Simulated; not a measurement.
# C₂H₆ClFSi: one change and its effect

System: C₂H₆ClFSi, SMILES C[Si](C)(F)Cl.
Method of the first run: RKS PBE0-D4/def2-TZVPP.

The geometry comes from this level: PBE0-D4/def2-TZVP. Text and figures count atoms from 1; the logs count them from 0 in places.

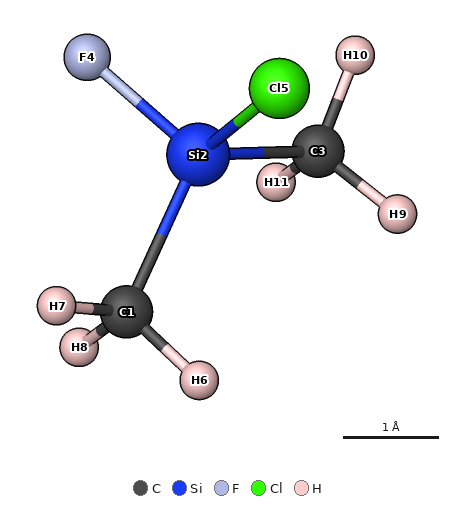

Fig. 1: The structure as given in the input (ball-and-stick view, seen at a tilt; atoms are numbered from 1 in the order of the input). Bond lengths as drawn: Cl–Si 2.06 Å, C–H 1.09 Å, C–Si 1.85 Å and F–Si 1.60 Å.

### The input, the first run
```yaml
crystal:
  periodic: [false, false, false]
  atoms:
    - {symbol: C, position_ang: [-1.542887, 0.284103, 0.276294]}
    - {symbol: Si, position_ang: [0.123270, 0.337629, -0.519583]}
    - {symbol: C, position_ang: [1.396771, -0.752666, 0.256186]}
    - {symbol: F, position_ang: [-0.035570, -0.082963, -2.053337]}
    - {symbol: Cl, position_ang: [0.807111, 2.276389, -0.514495]}
    - {symbol: H, position_ang: [-1.481749, 0.601645, 1.319629]}
    - {symbol: H, position_ang: [-2.237483, 0.947615, -0.242759]}
    - {symbol: H, position_ang: [-1.947636, -0.730923, 0.247269]}
    - {symbol: H, position_ang: [1.561571, -0.471028, 1.298606]}
    - {symbol: H, position_ang: [2.347350, -0.669973, -0.274560]}
    - {symbol: H, position_ang: [1.074551, -1.796830, 0.227248]}
basis:
  gaussian: {orbitals: def2-TZVPP}
hamiltonian: {xc: pbe0, dispersion: d4}
output: {orbitals: {seedname: orbitals}}
```

Command:
```bash
dft run in.yaml --threads 4 --pin off --events-out ev --progress --plain --max-ram 10444MiB
```

Hardware: 4 threads of Arm Neoverse V2, 23 GiB of memory available, shared host.

### Output (the first run)
```
Functional definition: PBE0
  parameter a = 0.25
  parameter kappa = 0.804
  parameter beta = 0.06672455060314922
  exchange = (1 - a)*pbe_x(kappa = kappa, mu = beta*pi^2/3) + a*exact_x
  correlation = pbe_c(beta = beta)
1486 factors; their error is unknown
mean field evaluation 1: about -25273.4706 eV, gradient 7.0e1 eV
mean field evaluation 2: about -25271.1026 eV, gradient 7.4e1 eV
mean field evaluation 4: about -25283.3603 eV, gradient 3.4e0 eV
mean field evaluation 8: about -25283.3729 eV, gradient 5.0e-2 eV
mean field evaluation 16: about -25283.4239 eV, gradient 2.5e-5 eV
mean field -25283.42394973 eV, -929.1486924322 hartree, gradient 2.5e-5 eV, S^2 0.000000; 0 other end points of the search recorded, 0 dependent functions left out
reference -25283.42398080 eV, -929.1486935740 hartree; 29, 29 occupied and 232, 232 virtual orbitals, 1486 factors
Total energy: -25283.63866483 eV, -929.1565830667 hartree
```

The input of the second run differs as follows (lines with − go, lines with + come):
```diff
-  gaussian: {orbitals: def2-TZVPP}
+  gaussian: {orbitals: "def2-QZVPP.json"}
```

How does the second run compare with the first run?

The total energy of the second run is 21.2 kcal/mol lower, which measures the change of settings and not a stability. The LUMO goes from 0.95 to 0.41 eV. The basis functions go from 261 to 491. On the same kind of shared host the second run took about 2.8 times as long.

### Output (the second run)
```
Functional definition: PBE0
  parameter a = 0.25
  parameter kappa = 0.804
  parameter beta = 0.06672455060314922
  exchange = (1 - a)*pbe_x(kappa = kappa, mu = beta*pi^2/3) + a*exact_x
  correlation = pbe_c(beta = beta)
1656 factors; their error is unknown
mean field evaluation 1: about -25273.4509 eV, gradient 7.3e1 eV
mean field evaluation 2: about -25270.6708 eV, gradient 7.8e1 eV
mean field evaluation 4: about -25284.3080 eV, gradient 3.9e0 eV
mean field evaluation 8: about -25284.3257 eV, gradient 5.5e-2 eV
mean field evaluation 16: about -25284.3453 eV, gradient 2.2e-5 eV
mean field -25284.34534987 eV, -929.1825532628 hartree, gradient 2.2e-5 eV, S^2 0.000000; 0 other end points of the search recorded, 0 dependent functions left out
reference -25284.34538929 eV, -929.1825547117 hartree; 29, 29 occupied and 462, 462 virtual orbitals, 1656 factors
Total energy: -25284.56007333 eV, -929.1904442043 hartree
```

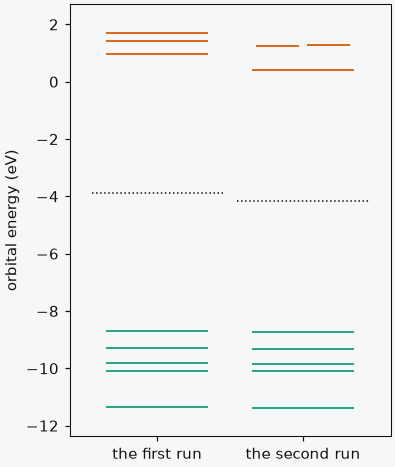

Fig. 2: The five highest filled and three lowest empty orbital energies of the two runs; the dotted lines part filled from empty levels. The HOMO–LUMO gap is 9.66 eV in the first run and 9.14 eV in the second run.

### The two runs side by side

```csv
quantity,the first run,the second run
outcome,converged,converged
total energy (hartree),−929.156583,−929.190444
HOMO (eV),−8.71,−8.73
LUMO (eV),0.95,0.41
basis functions,261,491
wall time (shared host),3.1 s,8.5 s
```
